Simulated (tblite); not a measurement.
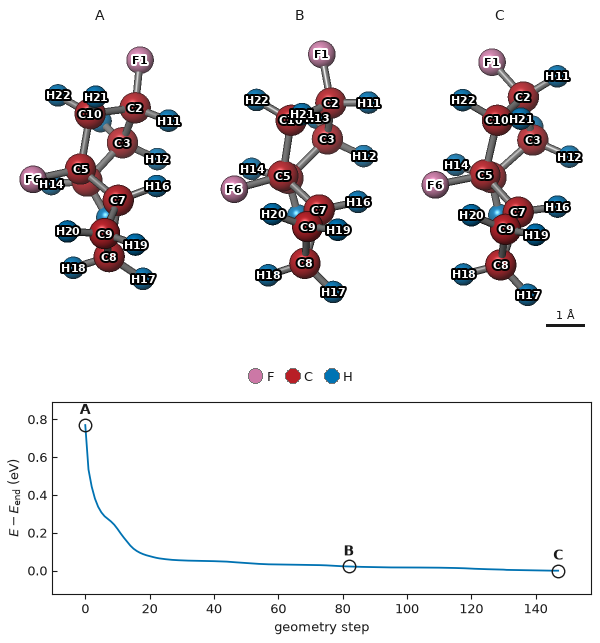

Frames of a relaxation of C₈H₁₂F₂, marked on the history of the run. Style: ball-and-stick. Shown from a free direction.

Computed with GFN2-xTB geometry optimisation, gas phase in tblite 0.8.0. 

**Describe the path.**

Over 147 geometry steps the energy falls by 0.770 eV. The largest moves after the best rigid fit, 1.31 Å, are those of F and H atoms. By element the largest moves are F 1.31 Å, H 1.30 Å, C 0.44 Å. Some distances before and after: C–C 1.495 → 1.542 Å, C–C 1.539 → 1.499 Å, C–H 1.119 → 1.079 Å, C–F 1.354 → 1.383 Å. Bond angles that change, for instance: C–C–C 111.5° → 120.3°, F–C–H 112.5° → 105.1°, C–C–H 106.5° → 112.7°. Groups turn about C–C by about 60°, C–C by about 55°, C–C by about 45°. The run took 1.2 s on 1 thread of Arm Neoverse V1 (shared host). From step 0 to 82: an H atom moves most (0.64 Å), energy −0.748 eV. From step 82 to 147: an F atom moves most (0.88 Å), energy −0.022 eV.
